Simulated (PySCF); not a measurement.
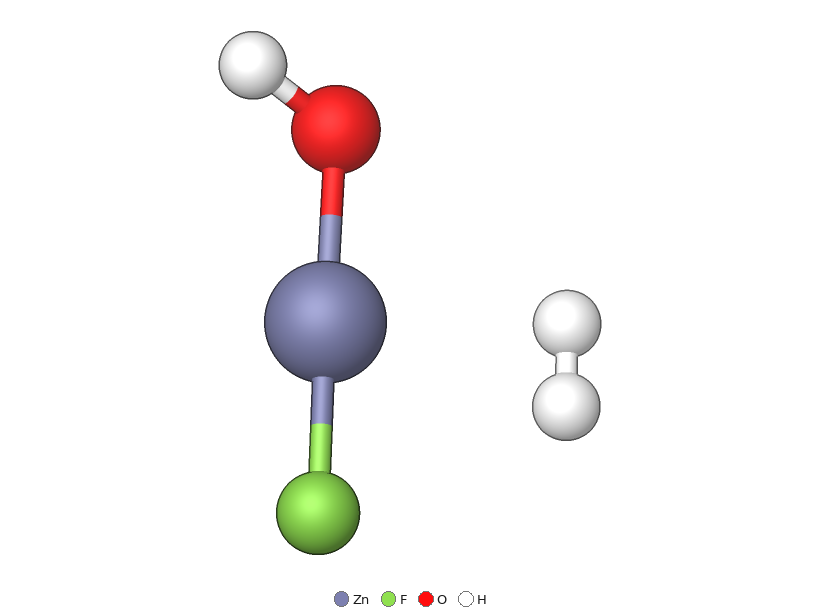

Simulated data, not a measurement (program: PySCF).

Ball-and-stick drawing of a structure.

Description:

The species is FH3OZn. Judged by distances it falls into 2 fragments: FHOZn, H2. The point group is Cs. All atoms lie on one plane. Coordination: 1 Zn linear; 1 O bent.

Cost: a run of the PBE0-D4/def2-TZVP calculation behind this (6 atoms in its input) took 2.7 min (wall time) on 4 threads of Arm Neoverse V2. The host was shared with other jobs.
